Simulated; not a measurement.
# Run report: TiF$_{4}$, molecular dynamics (part 1 of 3)

TiF$_{4}$, computed with RKS BLYP-D4/def2-SVP.

It belongs to a series of runs on one base structure; here: dynamics from the last frame of an earlier run. Figures and captions count atoms from 1; the log counts them from 0 in places.

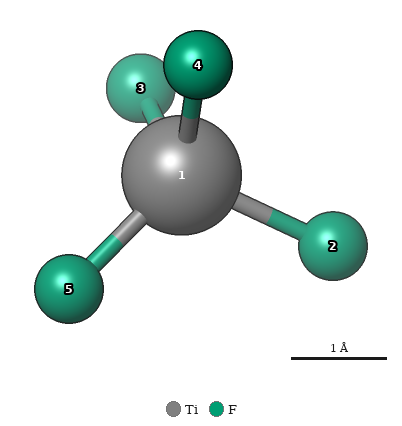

*The starting structure (ball-and-stick view, seen at a tilt; atoms are numbered from 1 in the order of the input). Sticks mark near contacts.*

Bond lengths as drawn: F–Ti 1.73 to 1.80 Å.

## Input
```yaml
crystal:
  periodic: [false, false, false]
  atoms:
    - { symbol: Ti, position_ang: [-0.747489, -0.57597, -0.530131] }
    - { symbol: F, position_ang: [-2.005122, 0.581429, 0.021063] }
    - { symbol: F, position_ang: [0.599413, -0.378975, 0.590935] }
    - { symbol: F, position_ang: [-0.170997, -0.105804, -2.147538] }
    - { symbol: F, position_ang: [-1.352568, -2.201279, -0.57524] }
basis:
  gaussian: { orbitals: def2-SVP }
hamiltonian:
  xc: blyp
  dispersion: d4
md:
  timestep: 1.0
  n_steps: 250
  ensemble: nvt_nose_hoover
  temperature: 300.0
  initial_velocities: maxwell_boltzmann
  seed: 520024
  nose_hoover: { tau: 100.0, chain_length: 3 }
```

Launched with:
```bash
dft run input.yaml --threads 2 --pin off --max-ram 3072MiB --backend cpu --events-out ev --progress --plain --runs-dir out
```

## The program's output
```
Engine: dft, aarch64-unknown-linux-gnu
Functional definition: BLYP
  parameter beta = 0.0042
  parameter a = 0.04918
  parameter b = 0.132
  parameter c = 0.2533
  parameter d = 0.349
  exchange = b88_x(beta = beta)
  correlation = lyp_c(a = a, b = b, c = c, d = d)
972 factors; their error is unknown
mean field evaluation 1: about -33970.4885 eV, gradient 7.5e1 eV
mean field evaluation 2: about -33570.7867 eV, gradient 4.8e2 eV
mean field evaluation 4: about -33975.1941 eV, gradient 5.2e1 eV
mean field evaluation 8: about -33979.7468 eV, gradient 6.8e-1 eV
mean field evaluation 16: about -33979.7095 eV, gradient 1.9e-4 eV
mean field -33979.70950319 eV, -1248.7312919680 hartree, gradient 2.6e-5 eV, S^2 0.000000; 0 other end points of the search recorded, 0 dependent functions left out
the calculation of the forces begins
reference -33979.70991747 eV, -1248.7313071922 hartree; 29, 29 occupied and 58, 58 virtual orbitals, 972 factors
md step     0: t =     0.00 fs  T =   300.0 K  F+E_penalty+E_count = -33979.89063322 eV  E_kin = 0.116334 eV  conserved = -33979.77429923 eV  (29 SCF iters)
these checks for a lower state are left out or cut short: starts, cluster_reference, orbital_swaps, neighbouring_geometries, increment
972 factors; their error is unknown
mean field -33979.70962728 eV, -1248.7312965280 hartree, gradient 1.6e-5 eV, S^2 0.000000; 0 other end points of the search recorded, 0 dependent functions left out
the calculation of the forces begins
reference -33979.71004155 eV, -1248.7313117522 hartree; 29, 29 occupied and 58, 58 virtual orbitals, 972 factors
md step     1: t =     1.00 fs  T =   300.1 K  F+E_penalty+E_count = -33979.89067883 eV  E_kin = 0.116377 eV  conserved = -33979.77430231 eV  (29 SCF iters)
[... from here on the SCF iterations and repeated set-up lines of each step are left out, up to the last step ...]
md step     2: t =     2.00 fs  T =   303.5 K  F+E_penalty+E_count = -33979.89200754 eV  E_kin = 0.117695 eV  conserved = -33979.77431265 eV  (30 SCF iters)
md step     3: t =     3.00 fs  T =   309.8 K  F+E_penalty+E_count = -33979.89445485 eV  E_kin = 0.120126 eV  conserved = -33979.77432846 eV  (30 SCF iters)
md step     4: t =     4.00 fs  T =   318.3 K  F+E_penalty+E_count = -33979.89776863 eV  E_kin = 0.123419 eV  conserved = -33979.77434814 eV  (30 SCF iters)
md step     5: t =     5.00 fs  T =   328.2 K  F+E_penalty+E_count = -33979.90163394 eV  E_kin = 0.127260 eV  conserved = -33979.77437005 eV  (29 SCF iters)
md step     6: t =     6.00 fs  T =   338.6 K  F+E_penalty+E_count = -33979.90569903 eV  E_kin = 0.131297 eV  conserved = -33979.77439266 eV  (30 SCF iters)
md step     7: t =     7.00 fs  T =   348.6 K  F+E_penalty+E_count = -33979.90960026 eV  E_kin = 0.135167 eV  conserved = -33979.77441466 eV  (29 SCF iters)
md step     8: t =     8.00 fs  T =   357.2 K  F+E_penalty+E_count = -33979.91298407 eV  E_kin = 0.138518 eV  conserved = -33979.77443436 eV  (29 SCF iters)
md step     9: t =     9.00 fs  T =   363.7 K  F+E_penalty+E_count = -33979.91552891 eV  E_kin = 0.141026 eV  conserved = -33979.77445198 eV  (30 SCF iters)
md step    10: t =    10.00 fs  T =   367.3 K  F+E_penalty+E_count = -33979.91695811 eV  E_kin = 0.142416 eV  conserved = -33979.77446557 eV  (29 SCF iters)
md step    11: t =    11.00 fs  T =   367.4 K  F+E_penalty+E_count = -33979.91705808 eV  E_kin = 0.142475 eV  conserved = -33979.77447474 eV  (29 SCF iters)
md step    12: t =    12.00 fs  T =   363.8 K  F+E_penalty+E_count = -33979.91568849 eV  E_kin = 0.141063 eV  conserved = -33979.77447881 eV  (29 SCF iters)
md step    13: t =    13.00 fs  T =   356.2 K  F+E_penalty+E_count = -33979.91279260 eV  E_kin = 0.138126 eV  conserved = -33979.77447695 eV  (29 SCF iters)
md step    14: t =    14.00 fs  T =   344.8 K  F+E_penalty+E_count = -33979.90840621 eV  E_kin = 0.133699 eV  conserved = -33979.77446957 eV  (30 SCF iters)
md step    15: t =    15.00 fs  T =   329.9 K  F+E_penalty+E_count = -33979.90265966 eV  E_kin = 0.127916 eV  conserved = -33979.77445631 eV  (29 SCF iters)
md step    16: t =    16.00 fs  T =   312.0 K  F+E_penalty+E_count = -33979.89577852 eV  E_kin = 0.121004 eV  conserved = -33979.77443751 eV  (29 SCF iters)
md step    17: t =    17.00 fs  T =   292.1 K  F+E_penalty+E_count = -33979.88807610 eV  E_kin = 0.113277 eV  conserved = -33979.77441410 eV  (30 SCF iters)
md step    18: t =    18.00 fs  T =   271.1 K  F+E_penalty+E_count = -33979.87993781 eV  E_kin = 0.105122 eV  conserved = -33979.77438752 eV  (31 SCF iters)
md step    19: t =    19.00 fs  T =   250.1 K  F+E_penalty+E_count = -33979.87179659 eV  E_kin = 0.096969 eV  conserved = -33979.77435986 eV  (30 SCF iters)
md step    20: t =    20.00 fs  T =   230.2 K  F+E_penalty+E_count = -33979.86409904 eV  E_kin = 0.089265 eV  conserved = -33979.77433378 eV  (31 SCF iters)
md step    21: t =    21.00 fs  T =   212.6 K  F+E_penalty+E_count = -33979.85726415 eV  E_kin = 0.082425 eV  conserved = -33979.77431209 eV  (30 SCF iters)
md step    22: t =    22.00 fs  T =   198.0 K  F+E_penalty+E_count = -33979.85163873 eV  E_kin = 0.076795 eV  conserved = -33979.77429736 eV  (30 SCF iters)
md step    23: t =    23.00 fs  T =   187.2 K  F+E_penalty+E_count = -33979.84745574 eV  E_kin = 0.072604 eV  conserved = -33979.77429207 eV  (31 SCF iters)
md step    24: t =    24.00 fs  T =   180.3 K  F+E_penalty+E_count = -33979.84479998 eV  E_kin = 0.069935 eV  conserved = -33979.77429726 eV  (30 SCF iters)
md step    25: t =    25.00 fs  T =   177.2 K  F+E_penalty+E_count = -33979.84359091 eV  E_kin = 0.068708 eV  conserved = -33979.77431284 eV  (31 SCF iters)
md step    26: t =    26.00 fs  T =   177.1 K  F+E_penalty+E_count = -33979.84358455 eV  E_kin = 0.068682 eV  conserved = -33979.77433687 eV  (30 SCF iters)
md step    27: t =    27.00 fs  T =   179.2 K  F+E_penalty+E_count = -33979.84439998 eV  E_kin = 0.069476 eV  conserved = -33979.77436718 eV  (29 SCF iters)
md step    28: t =    28.00 fs  T =   182.1 K  F+E_penalty+E_count = -33979.84556267 eV  E_kin = 0.070621 eV  conserved = -33979.77439970 eV  (29 SCF iters)
md step    29: t =    29.00 fs  T =   184.7 K  F+E_penalty+E_count = -33979.84656548 eV  E_kin = 0.071615 eV  conserved = -33979.77442983 eV  (30 SCF iters)
md step    30: t =    30.00 fs  T =   185.6 K  F+E_penalty+E_count = -33979.84693574 eV  E_kin = 0.071988 eV  conserved = -33979.77445369 eV  (30 SCF iters)
md step    31: t =    31.00 fs  T =   184.0 K  F+E_penalty+E_count = -33979.84629713 eV  E_kin = 0.071368 eV  conserved = -33979.77446813 eV  (29 SCF iters)
md step    32: t =    32.00 fs  T =   179.3 K  F+E_penalty+E_count = -33979.84441892 eV  E_kin = 0.069524 eV  conserved = -33979.77447136 eV  (31 SCF iters)
md step    33: t =    33.00 fs  T =   171.2 K  F+E_penalty+E_count = -33979.84124420 eV  E_kin = 0.066399 eV  conserved = -33979.77446317 eV  (30 SCF iters)
md step    34: t =    34.00 fs  T =   160.2 K  F+E_penalty+E_count = -33979.83689324 eV  E_kin = 0.062111 eV  conserved = -33979.77444494 eV  (30 SCF iters)
md step    35: t =    35.00 fs  T =   146.8 K  F+E_penalty+E_count = -33979.83164286 eV  E_kin = 0.056933 eV  conserved = -33979.77441980 eV  (30 SCF iters)
md step    36: t =    36.00 fs  T =   132.2 K  F+E_penalty+E_count = -33979.82588307 eV  E_kin = 0.051252 eV  conserved = -33979.77439036 eV  (30 SCF iters)
md step    37: t =    37.00 fs  T =   117.4 K  F+E_penalty+E_count = -33979.82006581 eV  E_kin = 0.045513 eV  conserved = -33979.77436144 eV  (30 SCF iters)
md step    38: t =    38.00 fs  T =   103.6 K  F+E_penalty+E_count = -33979.81464269 eV  E_kin = 0.040164 eV  conserved = -33979.77433608 eV  (31 SCF iters)
md step    39: t =    39.00 fs  T =    91.8 K  F+E_penalty+E_count = -33979.81001243 eV  E_kin = 0.035602 eV  conserved = -33979.77431641 eV  (30 SCF iters)
md step    40: t =    40.00 fs  T =    82.9 K  F+E_penalty+E_count = -33979.80648010 eV  E_kin = 0.032129 eV  conserved = -33979.77430447 eV  (31 SCF iters)
md step    41: t =    41.00 fs  T =    77.2 K  F+E_penalty+E_count = -33979.80423093 eV  E_kin = 0.029933 eV  conserved = -33979.77430071 eV  (30 SCF iters)
md step    42: t =    42.00 fs  T =    75.0 K  F+E_penalty+E_count = -33979.80332390 eV  E_kin = 0.029073 eV  conserved = -33979.77430415 eV  (30 SCF iters)
md step    43: t =    43.00 fs  T =    76.1 K  F+E_penalty+E_count = -33979.80370265 eV  E_kin = 0.029498 eV  conserved = -33979.77431338 eV  (31 SCF iters)
md step    44: t =    44.00 fs  T =    80.1 K  F+E_penalty+E_count = -33979.80521760 eV  E_kin = 0.031062 eV  conserved = -33979.77432648 eV  (31 SCF iters)
md step    45: t =    45.00 fs  T =    86.5 K  F+E_penalty+E_count = -33979.80765561 eV  E_kin = 0.033556 eV  conserved = -33979.77434147 eV  (30 SCF iters)
md step    46: t =    46.00 fs  T =    94.7 K  F+E_penalty+E_count = -33979.81077103 eV  E_kin = 0.036739 eV  conserved = -33979.77435656 eV  (31 SCF iters)
md step    47: t =    47.00 fs  T =   104.1 K  F+E_penalty+E_count = -33979.81431367 eV  E_kin = 0.040365 eV  conserved = -33979.77437039 eV  (30 SCF iters)
md step    48: t =    48.00 fs  T =   114.0 K  F+E_penalty+E_count = -33979.81805085 eV  E_kin = 0.044202 eV  conserved = -33979.77438210 eV  (31 SCF iters)
md step    49: t =    49.00 fs  T =   123.9 K  F+E_penalty+E_count = -33979.82178221 eV  E_kin = 0.048053 eV  conserved = -33979.77439124 eV  (31 SCF iters)
md step    50: t =    50.00 fs  T =   133.5 K  F+E_penalty+E_count = -33979.82534737 eV  E_kin = 0.051758 eV  conserved = -33979.77439729 eV  (31 SCF iters)
md step    51: t =    51.00 fs  T =   142.3 K  F+E_penalty+E_count = -33979.82863066 eV  E_kin = 0.055200 eV  conserved = -33979.77440157 eV  (30 SCF iters)
md step    52: t =    52.00 fs  T =   150.4 K  F+E_penalty+E_count = -33979.83155636 eV  E_kin = 0.058303 eV  conserved = -33979.77440317 eV  (30 SCF iters)
md step    53: t =    53.00 fs  T =   157.4 K  F+E_penalty+E_count = -33979.83409006 eV  E_kin = 0.061034 eV  conserved = -33979.77440263 eV  (31 SCF iters)
md step    54: t =    54.00 fs  T =   163.5 K  F+E_penalty+E_count = -33979.83623416 eV  E_kin = 0.063392 eV  conserved = -33979.77440009 eV  (31 SCF iters)
md step    55: t =    55.00 fs  T =   168.7 K  F+E_penalty+E_count = -33979.83802625 eV  E_kin = 0.065414 eV  conserved = -33979.77439557 eV  (30 SCF iters)
md step    56: t =    56.00 fs  T =   173.2 K  F+E_penalty+E_count = -33979.83953757 eV  E_kin = 0.067172 eV  conserved = -33979.77438878 eV  (31 SCF iters)
md step    57: t =    57.00 fs  T =   177.3 K  F+E_penalty+E_count = -33979.84087329 eV  E_kin = 0.068769 eV  conserved = -33979.77438049 eV  (30 SCF iters)
md step    58: t =    58.00 fs  T =   181.4 K  F+E_penalty+E_count = -33979.84216841 eV  E_kin = 0.070340 eV  conserved = -33979.77437059 eV  (31 SCF iters)
md step    59: t =    59.00 fs  T =   185.8 K  F+E_penalty+E_count = -33979.84358456 eV  E_kin = 0.072047 eV  conserved = -33979.77435950 eV  (30 SCF iters)
md step    60: t =    60.00 fs  T =   191.0 K  F+E_penalty+E_count = -33979.84530158 eV  E_kin = 0.074070 eV  conserved = -33979.77434804 eV  (30 SCF iters)
md step    61: t =    61.00 fs  T =   197.5 K  F+E_penalty+E_count = -33979.84750443 eV  E_kin = 0.076594 eV  conserved = -33979.77433729 eV  (31 SCF iters)
md step    62: t =    62.00 fs  T =   205.8 K  F+E_penalty+E_count = -33979.85036524 eV  E_kin = 0.079794 eV  conserved = -33979.77432869 eV  (31 SCF iters)
md step    63: t =    63.00 fs  T =   216.1 K  F+E_penalty+E_count = -33979.85402099 eV  E_kin = 0.083807 eV  conserved = -33979.77432373 eV  (31 SCF iters)
md step    64: t =    64.00 fs  T =   228.8 K  F+E_penalty+E_count = -33979.85854902 eV  E_kin = 0.088715 eV  conserved = -33979.77432347 eV  (31 SCF iters)
md step    65: t =    65.00 fs  T =   243.7 K  F+E_penalty+E_count = -33979.86394583 eV  E_kin = 0.094515 eV  conserved = -33979.77432995 eV  (30 SCF iters)
md step    66: t =    66.00 fs  T =   260.7 K  F+E_penalty+E_count = -33979.87010701 eV  E_kin = 0.101107 eV  conserved = -33979.77434323 eV  (30 SCF iters)
md step    67: t =    67.00 fs  T =   279.2 K  F+E_penalty+E_count = -33979.87682173 eV  E_kin = 0.108284 eV  conserved = -33979.77436293 eV  (30 SCF iters)
md step    68: t =    68.00 fs  T =   298.5 K  F+E_penalty+E_count = -33979.88377876 eV  E_kin = 0.115736 eV  conserved = -33979.77438768 eV  (29 SCF iters)
md step    69: t =    69.00 fs  T =   317.4 K  F+E_penalty+E_count = -33979.89058836 eV  E_kin = 0.123078 eV  conserved = -33979.77441454 eV  (29 SCF iters)
md step    70: t =    70.00 fs  T =   334.9 K  F+E_penalty+E_count = -33979.89682236 eV  E_kin = 0.129879 eV  conserved = -33979.77444122 eV  (27 SCF iters)
md step    71: t =    71.00 fs  T =   350.0 K  F+E_penalty+E_count = -33979.90206193 eV  E_kin = 0.135722 eV  conserved = -33979.77446362 eV  (26 SCF iters)
md step    72: t =    72.00 fs  T =   361.7 K  F+E_penalty+E_count = -33979.90595601 eV  E_kin = 0.140251 eV  conserved = -33979.77447819 eV  (26 SCF iters)
md step    73: t =    73.00 fs  T =   369.4 K  F+E_penalty+E_count = -33979.90827518 eV  E_kin = 0.143234 eV  conserved = -33979.77448222 eV  (26 SCF iters)
md step    74: t =    74.00 fs  T =   372.9 K  F+E_penalty+E_count = -33979.90895403 eV  E_kin = 0.144596 eV  conserved = -33979.77447430 eV  (27 SCF iters)
md step    75: t =    75.00 fs  T =   372.5 K  F+E_penalty+E_count = -33979.90811266 eV  E_kin = 0.144451 eV  conserved = -33979.77445476 eV  (26 SCF iters)
md step    76: t =    76.00 fs  T =   369.0 K  F+E_penalty+E_count = -33979.90605129 eV  E_kin = 0.143090 eV  conserved = -33979.77442567 eV  (29 SCF iters)
md step    77: t =    77.00 fs  T =   363.5 K  F+E_penalty+E_count = -33979.90321685 eV  E_kin = 0.140952 eV  conserved = -33979.77439115 eV  (29 SCF iters)
md step    78: t =    78.00 fs  T =   357.3 K  F+E_penalty+E_count = -33979.90014286 eV  E_kin = 0.138563 eV  conserved = -33979.77435593 eV  (29 SCF iters)
md step    79: t =    79.00 fs  T =   351.9 K  F+E_penalty+E_count = -33979.89737487 eV  E_kin = 0.136465 eV  conserved = -33979.77432559 eV  (29 SCF iters)
md step    80: t =    80.00 fs  T =   348.5 K  F+E_penalty+E_count = -33979.89538886 eV  E_kin = 0.135133 eV  conserved = -33979.77430374 eV  (28 SCF iters)
md step    81: t =    81.00 fs  T =   347.9 K  F+E_penalty+E_count = -33979.89452448 eV  E_kin = 0.134908 eV  conserved = -33979.77429423 eV  (29 SCF iters)
md step    82: t =    82.00 fs  T =   350.6 K  F+E_penalty+E_count = -33979.89493395 eV  E_kin = 0.135946 eV  conserved = -33979.77429734 eV  (29 SCF iters)
md step    83: t =    83.00 fs  T =   356.4 K  F+E_penalty+E_count = -33979.89656707 eV  E_kin = 0.138205 eV  conserved = -33979.77431244 eV  (29 SCF iters)
md step    84: t =    84.00 fs  T =   364.8 K  F+E_penalty+E_count = -33979.89918358 eV  E_kin = 0.141450 eV  conserved = -33979.77433675 eV  (29 SCF iters)
md step    85: t =    85.00 fs  T =   374.7 K  F+E_penalty+E_count = -33979.90239495 eV  E_kin = 0.145302 eV  conserved = -33979.77436650 eV  (30 SCF iters)
md step    86: t =    86.00 fs  T =   385.0 K  F+E_penalty+E_count = -33979.90572343 eV  E_kin = 0.149286 eV  conserved = -33979.77439709 eV  (29 SCF iters)
md step    87: t =    87.00 fs  T =   394.3 K  F+E_penalty+E_count = -33979.90866945 eV  E_kin = 0.152906 eV  conserved = -33979.77442467 eV  (30 SCF iters)
md step    88: t =    88.00 fs  T =   401.5 K  F+E_penalty+E_count = -33979.91077326 eV  E_kin = 0.155702 eV  conserved = -33979.77444617 eV  (30 SCF iters)
md step    89: t =    89.00 fs  T =   405.6 K  F+E_penalty+E_count = -33979.91166478 eV  E_kin = 0.157300 eV  conserved = -33979.77445964 eV  (30 SCF iters)
md step    90: t =    90.00 fs  T =   406.0 K  F+E_penalty+E_count = -33979.91109572 eV  E_kin = 0.157445 eV  conserved = -33979.77446439 eV  (30 SCF iters)
md step    91: t =    91.00 fs  T =   402.3 K  F+E_penalty+E_count = -33979.90895317 eV  E_kin = 0.156018 eV  conserved = -33979.77446074 eV  (29 SCF iters)
md step    92: t =    92.00 fs  T =   394.6 K  F+E_penalty+E_count = -33979.90525718 eV  E_kin = 0.153030 eV  conserved = -33979.77445024 eV  (29 SCF iters)
md step    93: t =    93.00 fs  T =   383.2 K  F+E_penalty+E_count = -33979.90014357 eV  E_kin = 0.148611 eV  conserved = -33979.77443369 eV  (29 SCF iters)
md step    94: t =    94.00 fs  T =   368.7 K  F+E_penalty+E_count = -33979.89384286 eV  E_kin = 0.142984 eV  conserved = -33979.77441333 eV  (29 SCF iters)
md step    95: t =    95.00 fs  T =   351.9 K  F+E_penalty+E_count = -33979.88665126 eV  E_kin = 0.136441 eV  conserved = -33979.77439096 eV  (30 SCF iters)
md step    96: t =    96.00 fs  T =   333.5 K  F+E_penalty+E_count = -33979.87890297 eV  E_kin = 0.129313 eV  conserved = -33979.77436767 eV  (30 SCF iters)
md step    97: t =    97.00 fs  T =   314.5 K  F+E_penalty+E_count = -33979.87094696 eV  E_kin = 0.121945 eV  conserved = -33979.77434565 eV  (30 SCF iters)
md step    98: t =    98.00 fs  T =   295.7 K  F+E_penalty+E_count = -33979.86312236 eV  E_kin = 0.114679 eV  conserved = -33979.77432514 eV  (31 SCF iters)
md step    99: t =    99.00 fs  T =   278.1 K  F+E_penalty+E_count = -33979.85574431 eV  E_kin = 0.107830 eV  conserved = -33979.77430769 eV  (29 SCF iters)
md step   100: t =   100.00 fs  T =   262.2 K  F+E_penalty+E_count = -33979.84908784 eV  E_kin = 0.101676 eV  conserved = -33979.77429349 eV  (30 SCF iters)
md step   101: t =   101.00 fs  T =   248.7 K  F+E_penalty+E_count = -33979.84337913 eV  E_kin = 0.096447 eV  conserved = -33979.77428298 eV  (30 SCF iters)
md step   102: t =   102.00 fs  T =   238.1 K  F+E_penalty+E_count = -33979.83878705 eV  E_kin = 0.092315 eV  conserved = -33979.77427650 eV  (31 SCF iters)
md step   103: t =   103.00 fs  T =   230.5 K  F+E_penalty+E_count = -33979.83541668 eV  E_kin = 0.089393 eV  conserved = -33979.77427438 eV  (30 SCF iters)
md step   104: t =   104.00 fs  T =   226.2 K  F+E_penalty+E_count = -33979.83330321 eV  E_kin = 0.087721 eV  conserved = -33979.77427696 eV  (31 SCF iters)
md step   105: t =   105.00 fs  T =   225.0 K  F+E_penalty+E_count = -33979.83240657 eV  E_kin = 0.087264 eV  conserved = -33979.77428451 eV  (31 SCF iters)
md step   106: t =   106.00 fs  T =   226.7 K  F+E_penalty+E_count = -33979.83260684 eV  E_kin = 0.087909 eV  conserved = -33979.77429722 eV  (31 SCF iters)
```

The BLYP-D4/def2-SVP dynamics run behind this (5 atoms in its input) took 6.2 min of wall time on 2 threads of Arm Neoverse V1, with a peak memory of 0.13 GiB. The host was shared, so the time is rough. The program was a development build.
